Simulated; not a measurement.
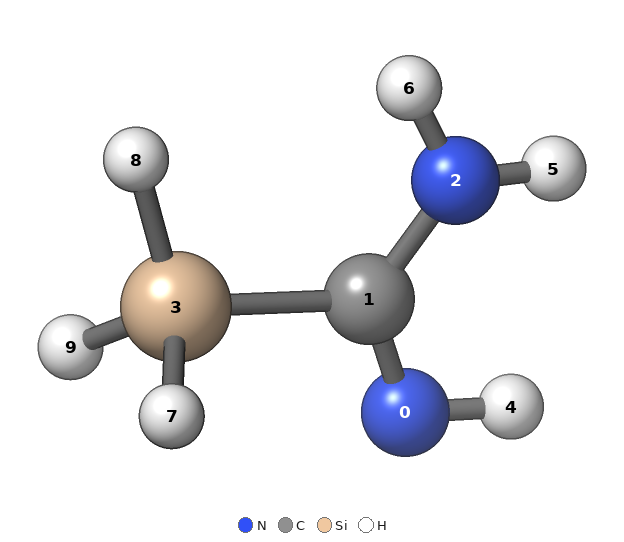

The picture shows the input geometry. Atoms are numbered from 0, in the order of the input.

Input file:

```yaml
crystal:
  periodic: [false, false, false]
  atoms:
    - {symbol: N, position_ang: [-1.344786, 1.014555, 0.068885]}
    - {symbol: C, position_ang: [-0.217909, 0.437415, -0.088088]}
    - {symbol: N, position_ang: [0.897547, 0.954526, -0.688219]}
    - {symbol: Si, position_ang: [-0.171175, -1.363612, 0.507763]}
    - {symbol: H, position_ang: [-1.348648, 1.974374, -0.286581]}
    - {symbol: H, position_ang: [0.928970, 1.937508, -0.909347]}
    - {symbol: H, position_ang: [1.782704, 0.494770, -0.571940]}
    - {symbol: H, position_ang: [-0.968007, -2.207428, -0.415115]}
    - {symbol: H, position_ang: [1.238245, -1.853269, 0.502603]}
    - {symbol: H, position_ang: [-0.713843, -1.440038, 1.882939]}
basis:
  gaussian: {orbitals: def2-SVP}
hamiltonian: {xc: {name: r2SCAN}}
md: {timestep: 0.5 fs, n_steps: 50, ensemble: nve, temperature: 500, initial_velocities: maxwell_boltzmann, seed: 223}
```

Command:

```sh
dft run in.yaml --threads 2 --pin off --events-out ev --progress --plain --max-ram 4352MiB
```

Result (its end):

```
mean field -11982.75612663 eV, -440.3581654498 hartree, gradient 2.7e-5 eV, S^2 0.000000; 1 other end points of the search recorded, 0 dependent functions left out
the calculation of the forces begins
reference -11982.75613657 eV, -440.3581658150 hartree; 20, 20 occupied and 70, 70 virtual orbitals, 1046 factors
md step    50: t =    25.00 fs  T =   130.4 K  F+E_penalty+E_count = -11982.75612663 eV  E_kin = 0.134874 eV  conserved = -11982.62125259 eV  (29 SCF iters)
Total energy: -11982.75613657 eV, -440.3581658150 hartree
Atom 0 at    -1.358803     0.997726     0.094411 Å, force     1.220132    -0.211340    -0.367829 eV/Å
Atom 1 at    -0.156071     0.482172     0.011983 Å, force    -2.144002     0.483873    -0.123649 eV/Å
Atom 2 at     0.892043     0.927871    -0.730242 Å, force    -1.466864     1.937578    -2.007428 eV/Å
Atom 3 at    -0.173850    -1.350930     0.503579 Å, force    -0.214921    -1.067583    -0.110490 eV/Å
Atom 4 at    -1.417973     1.879313    -0.461368 Å, force     0.086518    -0.293259     0.346089 eV/Å
Atom 5 at     0.876789     1.762872    -1.374660 Å, force    -0.506453    -1.000410     1.157451 eV/Å
Atom 6 at     1.788235     0.724969    -0.447727 Å, force     2.660767    -0.956916     0.810515 eV/Å
Atom 7 at    -0.881471    -2.099865    -0.630003 Å, force     0.454497     0.405065     0.250374 eV/Å
Atom 8 at     1.243192    -1.964240     0.593767 Å, force    -0.695226     0.374072     0.164122 eV/Å
Atom 9 at    -1.080400    -1.679549     1.675950 Å, force     0.605551     0.328919    -0.119155 eV/Å
Dipole moment:     0.630576     0.352503    -0.291314 e Å
```

Self-consistency was reached.

The calculation behind this (10 atoms in its input) took 3.4 min (wall time) on 2 threads of Arm Neoverse N1. The host was shared, so the time is rough. The program was a development build.
